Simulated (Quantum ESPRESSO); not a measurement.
# Band gap under strain: 1T-SbSeI monolayer

Runs of 1T-SbSeI monolayer, by vdW-DF-cx in Quantum ESPRESSO; each point is a run of its own. Spin–orbit coupling is left out.

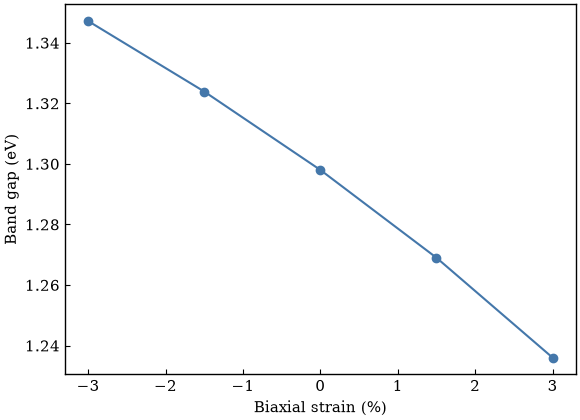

The gap is 1.30 eV in the starting cell, from which the strain counts, 1.35 eV at −3 % and 1.24 eV at +3 %. Among these cells the one at −1.5 % has the lowest energy, so the starting cell isn't quite the equilibrium of this functional. The gaps are taken between the mesh's k-points, so a finer mesh can make them a little smaller.

| Biaxial strain (%) | Band gap (eV) |
| --- | --- |
| −3 | 1.35 |
| −1.5 | 1.32 |
| 0 | 1.30 |
| 1.5 | 1.27 |
| 3 | 1.24 |

Values given without a source come from calculations.

The run (Quantum ESPRESSO, whole script of 5 runs, vdW-DF-cx, SbSeI, k-mesh 12×12×1, cutoff 40 Ry) took 6.2 min on 4 MPI ranks of Arm Neoverse V1, shared host.

[This study's Quantum ESPRESSO runs used version 7.5.]
